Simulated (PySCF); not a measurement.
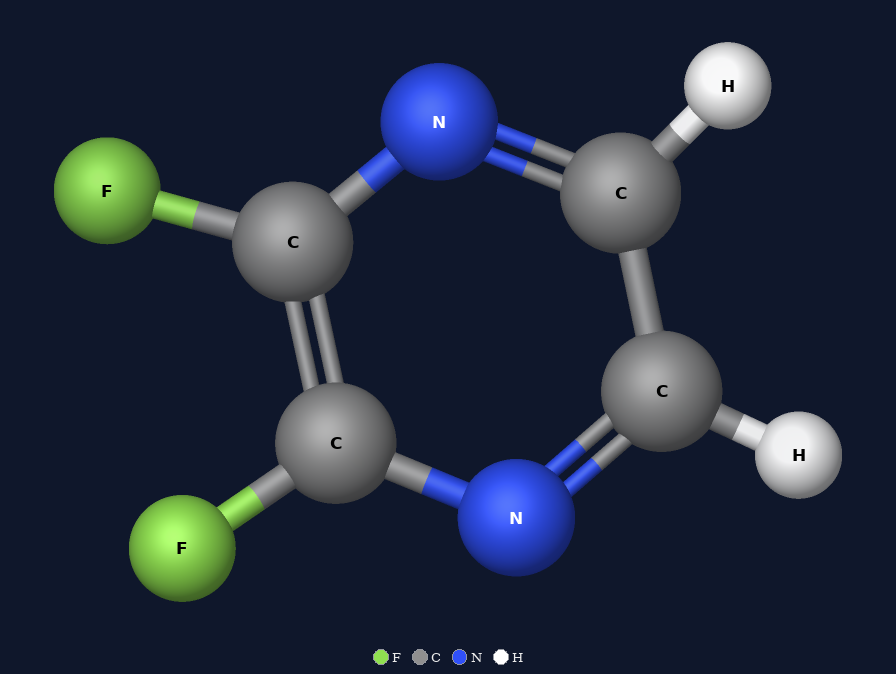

Geometry: a frame of a GFN2-xTB molecular-dynamics simulation, not a minimum. Properties computed with PBE0/pcSseg-1, gas phase (PySCF 2.14.0).

### Estimate the LUMO energy (Kohn–Sham orbital).

−1.95 eV.

### Give the HOMO energy (Kohn–Sham orbital) at this level.

−7.99 eV.

### Estimate the dipole moment.

2.27 D.

Run time: the PBE0/pcSseg-1 NMR shielding run behind this (10 atoms in its input) took 34 s of wall time on one thread (processor not recorded).
